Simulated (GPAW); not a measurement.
# How bonding lowers the inner potential of Si

Si (space group P6₃/mmc, No. 194), a = 3.857 Å and c = 6.369 Å. An unrelaxed 12.7 Å thick slab with its faces normal to [001] was run with PBE in GPAW. The curves are averages over planes parallel to the faces: above, the electron density less that of free spherical atoms; below, what this does to the electrostatic potential. Grey lines mark the atomic planes; the vacuum lies on both sides.

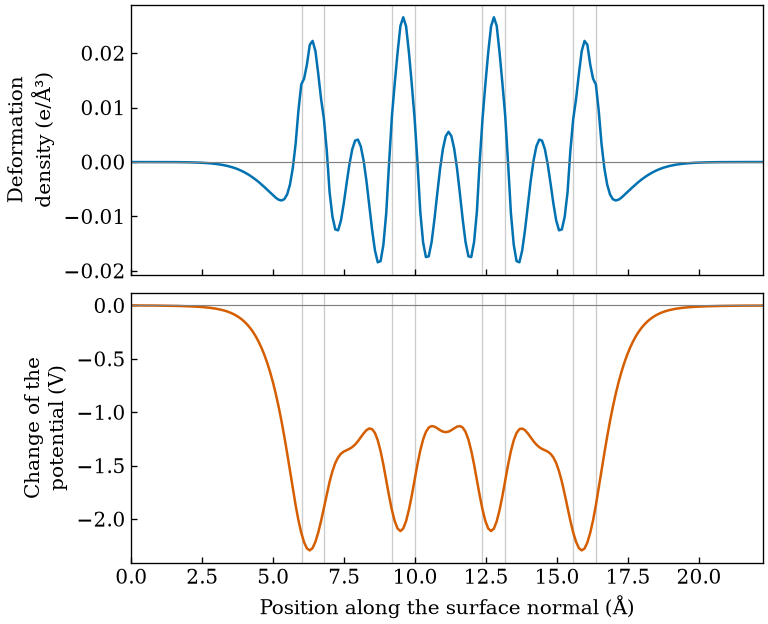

Averaged over the slab the potential changes by −1.56 V. Superposed free atoms alone have a mean inner potential of 13.48 V, so the slab comes to 11.92 V. The inner potential measures how far the electron clouds reach out, and bonding draws them in. Si normally takes another structure (Fd3̄m).

Unless a measurement is named, the values are calculated.

Wall times of the underlying runs (GPAW, PBE, Si, cutoff 450 eV), all on 4 MPI ranks of Arm Neoverse V2, shared host:

| run | atoms | k-mesh | wall time |
| --- | --- | --- | --- |
| SCF and density | 4 | 6×6×3 | 3.5 s |
| slab of the crystal | – | 4×3×1 | 27 s |
